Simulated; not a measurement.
**Strength of the B–H bond: C3H9BO → C3H8BO + H**

Gas-phase species: C3H9BO `BOC(C)C`, singlet; C3H8BO `[BH]OC(C)C`, doublet; H atom, doublet. The bond broken is the one whose loss leaves C3H8BO `[BH]OC(C)C`, relaxed to its own shape; its unpaired electron may spread away from that site.

Shapes, held fixed at every level: PBE0-D4/def2-TZVP. Flexible molecules stand in one conformer, not always the lowest. Programs: an electronic-structure code. The zero-point and thermal change to 298 K, harmonic and unscaled (PBE0-D4/def2-TZVP), is -23.0 kJ/mol.

```
               level                    kind  ΔH(298 K) (kJ/mol)  less CCSD(T)/CBS estimate
        MP2/def2-SVP     perturbation theory              +410.0                      -27.5
      MP2/def2-TZVPP     perturbation theory              +422.0                      -15.5
 B3LYP-D4/def2-TZVPP           global hybrid              +429.4                       -8.1
 BHLYP-D4/def2-TZVPP           global hybrid              +429.9                       -7.6
  wB97M-V/def2-TZVPP  range-separated hybrid              +438.9                       +1.4
  wB97X-V/def2-TZVPP  range-separated hybrid              +434.8                       -2.7
     CCSD/def2-TZVPP   coupled cluster or CI              +430.2                       -7.3
CCSD(T)/CBS estimate   coupled cluster or CI              +437.5                        0.0
```

The highest level, CCSD(T)/CBS estimate, gives ΔH(298 K) = +437.5 kJ/mol; the levels span +410.0 to +438.9. The column of differences is taken from that level and isn't an error. No measured value is set beside it here. Open shells run unrestricted. The CBS estimate extrapolates MP2 from def2-TZVPP and def2-QZVPP and adds CCSD(T) − MP2 in the triple-zeta set, cores frozen.

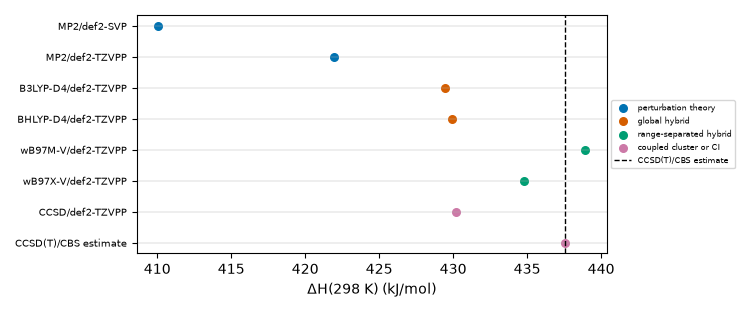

The values of the table, level by level.

Timing: 22 timed runs behind this took 0.05 s to 3.6 min of wall time each (median 7 s), on 2 to 4 threads of AMD EPYC 7R13 (where recorded), plus one NVIDIA H100 GPU for 4 of the runs. Among them: B3LYP/def2-TZVPP single point, 0.15 s on 2 threads; PBE0-D4/def2-TZVP vibrational analysis (2 runs, 13 to 14 atoms), 1.8 to 2.8 min each on 2 to 4 threads, plus one NVIDIA H100 GPU for one of the runs. Each time covers all that its run computed. Some hosts and some GPUs were shared, so the times are rough. The program was a development build.
